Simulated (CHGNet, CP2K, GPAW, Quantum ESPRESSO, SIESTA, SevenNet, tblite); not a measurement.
**Running twisted h-SiC/h-AlN monolayer on bilayer, 46.83° (114 atoms) with SIESTA**

Aim: run twisted h-SiC/h-AlN monolayer on bilayer, 46.83° (114 atoms) in SIESTA and see how near its forces come to a plane-wave reference.

Main program and level: SIESTA 5.4.2; the method is named at each step.

### 1. The starting structure

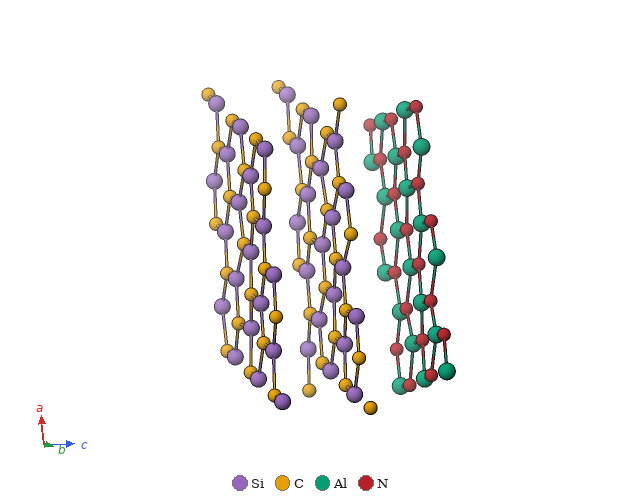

The starting structure, seen from the side, with the c axis across the page (silicon purple, carbon orange, aluminium teal, nitrogen red). Bonds to atoms that aren't drawn are left out. Some periodic images of atoms are drawn too.

The cell holds 114 atoms: 38 Si, 38 C, 19 Al and 19 N. Cell: a = 13.578 Å, b = 13.578 Å, c = 18.580 Å, α = 90.0°, β = 90.0°, γ = 120.0°. It derives from SiC. H-SiC (a = 3.1 Å) under h-AlN (a = 3.13 Å), monolayer on bilayer, commensurate cell of 19 unit cells a layer, twist 46.83 deg, both strained to the mean lattice constant; facing planes 3.19, 3.39 Å apart; 12 Å of vacuum; layers as built, displaced by a Gaussian of 0.01 Å. Then every atom was moved at random, 0.05 Å r.m.s. a Cartesian component. Regions: layer 1, 38 atoms (19 Si and 19 C); layer 2, 38 atoms (19 Si and 19 C); layer 3, 38 atoms (19 Al and 19 N). Vacuum lies along c.

The yardstick, on the same geometry:

```
method                                           : Kohn-Sham DFT, PBE, SSSP efficiency 1.3.0 pseudopotentials, plane waves (Quantum ESPRESSO 7.5); sssp-pbe-1.3.0-efficiency, cutoffs 60/480 Ry, Γ point
r.m.s. force component                           : 1.783 eV/Å
longest force                                    : 8.011 eV/Å
gap (highest filled to lowest empty level) : 2.044 eV
time                                             : 15 min on 4 MPI ranks of Arm Neoverse V1, shared host
CPU time                                         : 60 min
```

### 2. PBE, DZP, shift 0.01 Ry, mesh 500 Ry

Method: Kohn-Sham DFT, PBE, PseudoDojo 0.4.1 norm-conserving pseudopotentials (converted to PSML), numerical atomic orbitals (DZP), diagonalisation.

The .psml files are PseudoDojo norm-conserving potentials that we converted to this format, checked against plane waves on the same files for H, C, O, Si, Ge and Ca alone.

The input, input.fdf:

```
SystemLabel cell
NumberOfAtoms 114
NumberOfSpecies 4
%block ChemicalSpeciesLabel
  1 14 Si
  2 6 C
  3 13 Al
  4 7 N
%endblock ChemicalSpeciesLabel
LatticeConstant 1.0 Ang
%block LatticeVectors
  13.57800 0.00000 0.00000
  -6.78900 11.75889 0.00000
  0.00000 0.00000 18.58000
%endblock LatticeVectors
PAO.BasisSize DZP
PAO.EnergyShift 0.01 Ry
XC.Functional GGA
XC.Authors PBE
MeshCutoff 500 Ry
%block kgrid_Monkhorst_Pack
  1 0 0 0.0
  0 1 0 0.0
  0 0 1 0.0
%endblock kgrid_Monkhorst_Pack
SolutionMethod diagon
OccupationFunction FD
ElectronicTemperature 580 K
SCF.Mixer.Method Pulay
SCF.Mixer.Weight 0.15
SCF.Mixer.History 8
SCF.Mix Hamiltonian
MaxSCFIterations 300
SCF.DM.Tolerance 1e-04
SCF.H.Tolerance 1.0e-3 eV
WriteForces T
Write.HirshfeldPop T
Write.VoronoiPop T
Write.DM F
Write.H F
XML.Write F
AtomicCoordinatesFormat Fractional
%block AtomicCoordinatesAndAtomicSpecies
  0.18052 0.77486 0.32523 1
  0.19893 0.65340 0.32136 2
  0.28435 0.03942 0.31891 1
  0.30021 0.91646 0.31973 2
  0.12382 0.14182 0.32287 1
  0.13621 0.01524 0.32318 2
  0.23394 0.40929 0.32948 1
  0.24270 0.28029 0.31925 2
  0.33026 0.66589 0.32243 1
  0.35307 0.54342 0.31929 2
  0.43964 0.92663 0.32258 1
  0.45204 0.80196 0.32121 2
  0.39011 0.29218 0.32255 1
  0.40138 0.17834 0.31857 2
  0.49418 0.56196 0.32530 1
  0.51307 0.44237 0.32723 2
  0.59397 0.82138 0.32492 1
  0.61736 0.70121 0.32036 2
  0.70007 0.08987 0.32279 1
  0.72470 0.96584 0.31692 2
  0.53940 0.19528 0.32195 1
  0.55813 0.07004 0.31974 2
  0.65176 0.46081 0.32334 1
  0.66232 0.32918 0.32248 2
  0.75361 0.72192 0.32077 1
  0.76531 0.60158 0.32396 2
  0.85714 0.98612 0.32341 1
  0.88263 0.86343 0.32214 2
  0.80423 0.35119 0.32271 1
  0.81935 0.22884 0.32124 2
  0.90890 0.61397 0.32320 1
  0.92258 0.49497 0.32262 2
  0.01865 0.87695 0.32052 1
  0.03180 0.75225 0.32100 2
  0.96429 0.24440 0.32462 1
  0.98731 0.12650 0.32397 2
  0.07151 0.50054 0.32187 1
  0.08710 0.38893 0.32100 2
  0.29919 0.91259 0.49538 1
  0.31244 0.78822 0.49005 2
  0.40722 0.17818 0.49297 1
  0.41966 0.05275 0.49397 2
  0.25286 0.28434 0.49535 1
  0.26429 0.15341 0.49418 2
  0.34992 0.53947 0.50005 1
  0.36596 0.42037 0.49822 2
  0.45408 0.80951 0.48998 1
  0.47579 0.68381 0.49304 2
  0.56011 0.07018 0.49700 1
  0.57205 0.94074 0.49801 2
  0.50864 0.44066 0.49864 1
  0.52330 0.31456 0.48948 2
  0.61294 0.70476 0.49183 1
  0.63032 0.57657 0.49893 2
  0.71743 0.97247 0.49286 1
  0.73444 0.83699 0.49689 2
[... 54 atom lines left out ...]
  0.90368 0.29889 0.67538 3
  0.91851 0.43280 0.67684 4
  0.96580 0.71672 0.67200 3
  0.98450 0.86461 0.67767 4
%endblock AtomicCoordinatesAndAtomicSpecies
```

Run with:

```
OMP_NUM_THREADS=1 mpirun -np 2 siesta < input.fdf > output.txt
```

Log:

```text
Version         : 5.4.2
reinit: System Name:
reinit: System Label: cell
initatom: Reading input for the pseudopotentials and atomic orbitals ----------
Species number:   1 Atomic number:   14 Label: Si
Species number:   2 Atomic number:    6 Label: C
Species number:   3 Atomic number:   13 Label: Al
Species number:   4 Atomic number:    7 Label: N
Ground state valence configuration (from tables):   3s02  3p02  3d00  4f00
Ground state valence configuration (from tables):   2s02  2p02  3d00  4f00
Ground state valence configuration (from tables):   3s02  3p01  3d00  4f00
Ground state valence configuration (from tables):   2s02  2p03  3d00  4f00
---- Processing specs for species: Si
GGA--PBE XC_GGA_X_PBE--XC_GGA_C_PBE pb
---- Processing specs for species: C
GGA--PBE XC_GGA_X_PBE--XC_GGA_C_PBE pb
---- Processing specs for species: Al
GGA--PBE XC_GGA_X_PBE--XC_GGA_C_PBE pb
---- Processing specs for species: N
GGA--PBE XC_GGA_X_PBE--XC_GGA_C_PBE pb
Si pseudopotential only contains V_ls up to l=2 -- lmxkb reset.
C pseudopotential only contains V_ls up to l=1 -- lmxkb reset.
Al pseudopotential only contains V_ls up to l=2 -- lmxkb reset.
N pseudopotential only contains V_ls up to l=1 -- lmxkb reset.
Using PAO.SplitTailNorm
%block ChemicalSpeciesLabel
    1   14 Si                      # Species index, atomic number, species label
    2    6 C                       # Species index, atomic number, species label
    3   13 Al                      # Species index, atomic number, species label
    4    7 N                       # Species index, atomic number, species label
%endblock ChemicalSpeciesLabel
%block PAO.Basis                 # Define Basis set
Si                    2                    # Species label, number of l-shells
 n=3   0   2                         # n, l, Nzeta
   5.392      3.847
   1.000      1.000
 n=3   1   2 P   1                   # n, l, Nzeta, Polarization, NzetaPol
   6.844      4.952
[...]
C                     2                    # Species label, number of l-shells
 n=2   0   2                         # n, l, Nzeta
[...]
n=2   1   2 P   1                   # n, l, Nzeta, Polarization, NzetaPol
[...]
Al                    2                    # Species label, number of l-shells
 n=3   0   2                         # n, l, Nzeta
[...]
n=3   1   2 P   1                   # n, l, Nzeta, Polarization, NzetaPol
[...]
N                     2                    # Species label, number of l-shells
 n=2   0   2                         # n, l, Nzeta
[...]
n=2   1   2 P   1                   # n, l, Nzeta, Polarization, NzetaPol
   4.781      3.167
   1.000      1.000
%endblock PAO.Basis
coor:   Atomic-coordinates input format  =     Fractional
siesta: System type = slab
initatomlists: Number of atoms, orbitals, and projectors:    114  1482  1482
siesta: ******************** Simulation parameters ****************************
Total number of electrons:   456.000000
Total ionic charge:   456.000000
 Kpoints in:            1 . Kpoints trimmed:            1
siesta: k-grid: Number of k-points = 1
siesta: k-points from Monkhorst-Pack grid
siesta: k-cutoff (effective) =     6.789 Ang
siesta: k-point supercell and displacements
siesta: k-grid:     1     0     0      0.000
siesta: k-grid:     0     1     0      0.000
siesta: k-grid:     0     0     1      0.000
                     ====================================
                        Single-point calculation
                     ====================================
outcell: Unit cell vectors (Ang):
       13.578000    0.000000    0.000000
       -6.789000   11.758890    0.000000
        0.000000    0.000000   18.580000
outcell: Cell vector modules (Ang)   :   13.578000   13.577997   18.580000
outcell: Cell angles (23,13,12) (deg):     90.0000     90.0000    120.0000
outcell: Cell volume (Ang**3)        :   2966.5238
Gamma-point calculation with multiply-connected orbital pairs
Gamma-point calculation with multiply-connected orbital pairs
Folding of H and S implicitly performed
Folding of H and S implicitly performed
new_DM -- step:     1
Initializing Density Matrix...
Attempting to read DM from file... Failed...
DM filled with atomic data:
InitMesh: MESH = 160 x 160 x 250 = 6400000
InitMesh: Mesh cutoff (required, used) =   500.000   500.369 Ry
stepf: Fermi-Dirac step function
        iscf     Eharris(eV)        E_KS(eV)     FreeEng(eV)     dDmax    Ef(eV) dHmax(eV)
   scf:    1   -16627.227249   -16986.412577   -16986.412577  1.929873 -5.838240 14.612039
   scf:    2   -17167.261125   -17085.061971   -17085.061971  0.074230 -5.039743  8.652612
   scf:    3   -17152.146805   -17137.765362   -17137.765362  0.132151 -4.268041  1.446516
[...]
scf:   13   -17138.514807   -17138.514806   -17138.514806  0.000116 -4.315707  0.000378
   scf:   14   -17138.514807   -17138.514806   -17138.514806  0.000058 -4.315812  0.000132
SCF Convergence by DM+H criterion
max |DM_out - DM_in|         :     0.0000581096
max |H_out - H_in|      (eV) :     0.0001322623
SCF cycle converged after 14 iterations
Using DM_out to compute the final energy and forces
siesta: E_KS(eV) =           -17138.5148
siesta: E_KS - E_eggbox =    -17138.5148
siesta: Atomic forces (eV/Ang):
     1   -1.860265   -0.359749   -0.451023
     2   -2.664046   -2.243323   -0.091687
     3   -2.041950   -1.519413    0.227873
[...]
113   -0.318889    0.176588    0.373164
   114   -0.982957   -3.002668   -0.027680
----------------------------------------
   Tot    0.001391    0.001371    0.002276
----------------------------------------
   Max    7.640208
   Res    1.871247    sqrt( Sum f_i^2 / 3N )
----------------------------------------
   Max    7.640208    constrained
Stress tensor Voigt[x,y,z,yz,xz,xy] (kbar):      -27.81      -26.57       -9.13        0.18        0.50       -4.40
(Free)E + p*V (eV/cell)   -17099.3183
Target enthalpy (eV/cell)   -17138.5148
siesta: Program's energy decomposition (eV):
siesta: Ebs     =     -5031.680278
siesta: Eions   =     29407.722797
siesta: Ena     =      8266.414747
siesta: Ekin    =     10018.072217
siesta: Enl     =        65.599450
siesta: DEna    =      -157.357696
siesta: DUscf   =        59.701795
siesta: Ex      =     -5422.069406
siesta: Ec      =      -561.153115
siesta: Exc     =     -5983.222522
siesta: Eharris =    -17138.514807
siesta: Etot    =    -17138.514806
siesta: FreeEng =    -17138.514806
siesta: Final energy (eV):
siesta:  Band Struct. =   -5031.680278
siesta:       Kinetic =   10018.072217
siesta:       Hartree =   46556.624306
siesta:         Exch. =   -5422.069406
siesta:         Corr. =    -561.153115
siesta:   Exch.-corr. =   -5983.222522
siesta:  Ion-electron = -101720.233952
siesta:       Ion-ion =   33990.245145
siesta:         Total =  -17138.514806
siesta:         Fermi =      -4.315812
siesta: Stress tensor (static) (eV/Ang**3):
siesta:    -0.017357   -0.002745    0.000314
siesta:    -0.002745   -0.016584    0.000114
siesta:     0.000314    0.000114   -0.005698
siesta: Cell volume =       2966.523832 Ang**3
siesta: Pressure (static):
siesta:                Solid            Molecule  Units
siesta:           0.00014391         -0.00013328  Ry/Bohr**3
siesta:           0.01321293         -0.01223728  eV/Ang**3
siesta:          21.16945162        -19.60628808  kBar
    Orbital volume contribution        =          70.615125 eV
    (Free)E + p_basis*V_orbitals       =      -17067.899682 eV
    (Free)Eharris+ p_basis*V_orbitals  =      -17067.899682 eV
siesta: Electric dipole (a.u.)  =    0.000000    0.000000   -1.833125
siesta: Electric dipole (Debye) =    0.000000    0.000000   -4.659340
Hirshfeld Atomic Populations:
Atom #   charge [q] valence [e]  Species
     1     0.300366    3.699634  Si
     2    -0.276758    4.276758  C
     3     0.314997    3.685003  Si
     4    -0.274552    4.274552  C
     5     0.281747    3.718253  Si
     6    -0.272651    4.272651  C
[...]
77     0.344229    2.655771  Al
    78    -0.372202    5.372202  N
    79     0.336532    2.663468  Al
    80    -0.371029    5.371029  N
    81     0.397579    2.602421  Al
    82    -0.377166    5.377166  N
[...]
--------------------
 Total    -0.000008
Voronoi Atomic Populations:
Atom #   charge [q] valence [e]  Species
[...]
73     0.390171    3.609829  Si
    74    -0.389742    4.389742  C
    75     0.416850    3.583150  Si
    76    -0.397977    4.397977  C
[...]
111     0.456617    2.543383  Al
   112    -0.500220    5.500220  N
   113     0.477176    2.522824  Al
   114    -0.492344    5.492344  N
--------------------
 Total    -0.000007
```

Banners, paths, timers and routine set-up lines are dropped from the logs unmarked, and long logs keep their key lines alone; longer cuts are marked.

Against the reference:

| Quantity | Value |
| --- | --- |
| r.m.s. force component | 1.871 eV/Å |
| r.m.s. difference of force components | 99.04 meV/Å |
| longest difference of force vectors | 458 meV/Å |
| force difference over r.m.s. force | 5.556 % |
| slope of forces against the reference's | 1.049 |
| correlation of force components | 0.9997 |
| gap (highest filled to lowest empty level) | 2.017 eV |
| gap difference | -0.0268 eV |

Length of the force difference by element (eV/Å):

```csv
element,atoms,mean,most
Al,19,0.16,0.33
C,38,0.16,0.41
N,19,0.12,0.22
Si,38,0.15,0.46
```

Levels nearest the highest filled one (eV from it): -0.59, -0.55, -0.48, -0.42, -0.40, -0.34, -0.22, -0.20, -0.16, -0.15, -0.06, 0.00, 2.02, 2.05, 2.09, 2.16, 2.21, 2.25, 2.28, 2.35, 2.38, 2.42, 2.48, 2.50.

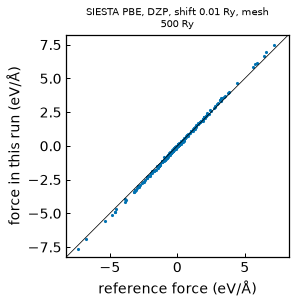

Force components against those of the reference; the line marks equality.

Local excerpt of 10 atoms (numbers count through the whole input) about N114, picked at random; x, y, z are measured from there.

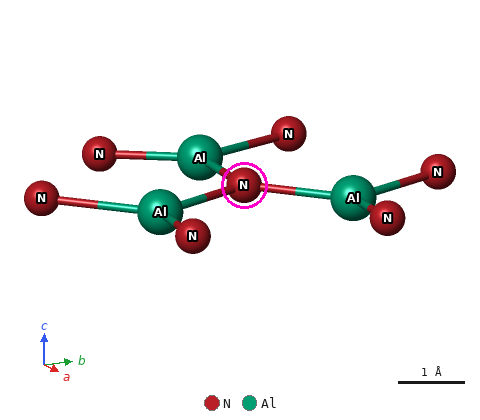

The atoms of the table, within 3.3 Å (arrows a, b, c point along x, y, z); some may hide others; the central atom is ringed.

```csv
atom,x,y,z,distance (Å),Hirshfeld charge (e),Fx,Fy,Fz (eV/Å)
N114,0.00,0.00,0.00,0.00,-0.37,-0.98,-3.00,-0.03
Al97,1.04,1.37,-0.11,1.73,0.33,0.36,2.22,0.40
Al105,-1.82,0.06,0.05,1.82,0.35,3.69,7.47,0.11
Al113,0.75,-1.74,-0.11,1.90,0.36,-0.32,0.18,0.37
N108,2.79,1.18,-0.04,3.03,-0.37,2.10,0.46,0.15
N86,-2.84,-1.18,0.01,3.07,-0.38,-3.26,-6.93,-0.09
N98,0.37,3.09,0.00,3.12,-0.37,-0.63,-3.05,-0.08
N106,-2.56,1.87,0.10,3.17,-0.38,2.02,-1.45,-0.18
N80,-0.39,-3.22,0.01,3.25,-0.37,0.71,1.87,-0.23
N110,2.59,-2.00,-0.07,3.27,-0.37,-1.88,3.37,0.05
```

Forces lie 5.6 % from the reference's.

### 3. PBE, SZ, shift 0.02 Ry, mesh 500 Ry

Method: Kohn-Sham DFT, PBE, PseudoDojo 0.4.1 norm-conserving pseudopotentials (converted to PSML), numerical atomic orbitals (SZ), diagonalisation.

Edit input.fdf of step 2 so:

```diff
@@ -15,4 +15,4 @@
 %endblock LatticeVectors
-PAO.BasisSize DZP
-PAO.EnergyShift 0.01 Ry
+PAO.BasisSize SZ
+PAO.EnergyShift 0.02 Ry
 XC.Functional GGA
```

Run with:

```
OMP_NUM_THREADS=1 siesta < input.fdf > output.txt
```

Log:

```text
Version         : 5.4.2
reinit: System Name:
reinit: System Label: cell
initatom: Reading input for the pseudopotentials and atomic orbitals ----------
Species number:   1 Atomic number:   14 Label: Si
Species number:   2 Atomic number:    6 Label: C
Species number:   3 Atomic number:   13 Label: Al
Species number:   4 Atomic number:    7 Label: N
[... lines left out ...]
SCF Convergence by DM+H criterion
[... lines left out ...]
SCF cycle converged after 12 iterations
[... lines left out ...]
   Max    8.944570
[... lines left out ...]
   Max    8.944570    constrained
Stress tensor Voigt[x,y,z,yz,xz,xy] (kbar):     -110.85     -111.31       -9.54        0.34        0.42       -5.50
[... lines left out ...]
siesta: FreeEng =    -17022.020697
[... lines left out ...]
siesta:         Fermi =      -3.263705
[... lines left out ...]
siesta:          77.23682287         30.03184469  kBar
[... lines left out ...]
Hirshfeld Atomic Populations:
Atom #   charge [q] valence [e]  Species
     1     0.274459    3.725541  Si
     2    -0.241753    4.241753  C
     3     0.284924    3.715076  Si
     4    -0.239951    4.239951  C
     5     0.261894    3.738106  Si
     6    -0.238853    4.238853  C
[...]
77     0.304158    2.695842  Al
    78    -0.325242    5.325242  N
    79     0.302716    2.697284  Al
    80    -0.329669    5.329669  N
    81     0.353255    2.646745  Al
    82    -0.329044    5.329044  N
[...]
--------------------
 Total     0.000001
Voronoi Atomic Populations:
Atom #   charge [q] valence [e]  Species
[...]
73     0.389459    3.610541  Si
    74    -0.410537    4.410537  C
    75     0.423470    3.576530  Si
    76    -0.415465    4.415465  C
[...]
111     0.419465    2.580535  Al
   112    -0.452307    5.452307  N
   113     0.434175    2.565825  Al
   114    -0.443703    5.443703  N
--------------------
 Total     0.000002
```

Against the reference:

| Quantity | Value |
| --- | --- |
| r.m.s. force component | 2.225 eV/Å |
| r.m.s. difference of force components | 466.7 meV/Å |
| longest difference of force vectors | 2487 meV/Å |
| force difference over r.m.s. force | 26.18 % |
| slope of forces against the reference's | 1.245 |
| correlation of force components | 0.9972 |
| gap (highest filled to lowest empty level) | 1.187 eV |
| gap difference | -0.8563 eV |

This is a coarse setting, run to see what it loses.

Against the first run (5.6 %), the force difference from the reference is 26 %.

(Part 1 of 3 ends here.)

[Also dropped from logs without a mark: logging warnings of Python, and SIESTA's first energy breakdown and zero terms.]

[Logs are printed without paths, hosts, clocks, repeated set-up lines and the standing remarks that a program may print on its own settings, such as how far it seeks lower states.]

[Hosts, paths, dates, database ids (printed as entryN), source tags and the programs' standing remarks are cut or masked in the printed files.]
